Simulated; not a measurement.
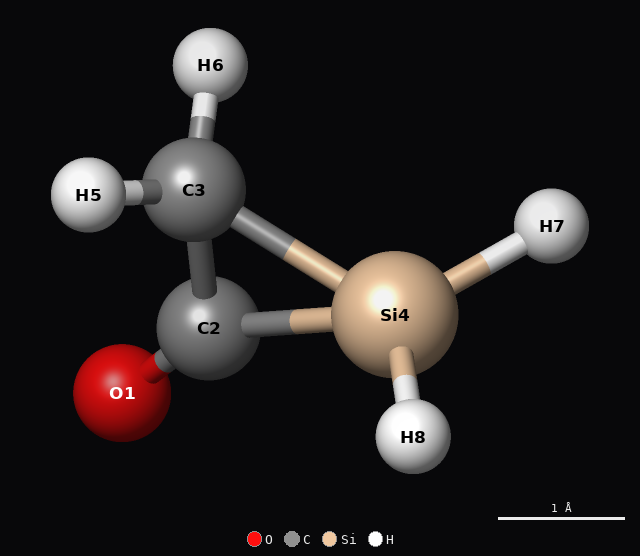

The view is orthographic, and the bar gives the scale. Computed geometry: PBE0-D4/def2-TZVP optimisation. No frequency run is at hand to confirm it as a minimum.

Give an XYZ file in the frame of the picture: x to the right, y up, z towards the viewer, origin at the mean of the atomic positions.

```xyz
8
C2H4OSi
O   -1.20  -0.99  -1.65
C   -0.51  -0.48  -0.83
C   -0.63   0.63   0.17
Si   0.97  -0.37   0.32
H   -1.47   0.59   0.87
H   -0.50   1.62  -0.26
H    2.23   0.34  -0.04
H    1.12  -1.34   1.42
```

Timing: the PBE0-D4/def2-TZVP run behind this (8 atoms in its input) took 35 s of wall time on 2 threads of Arm Neoverse V2. The host was shared, so the time is rough. The program was a development build.
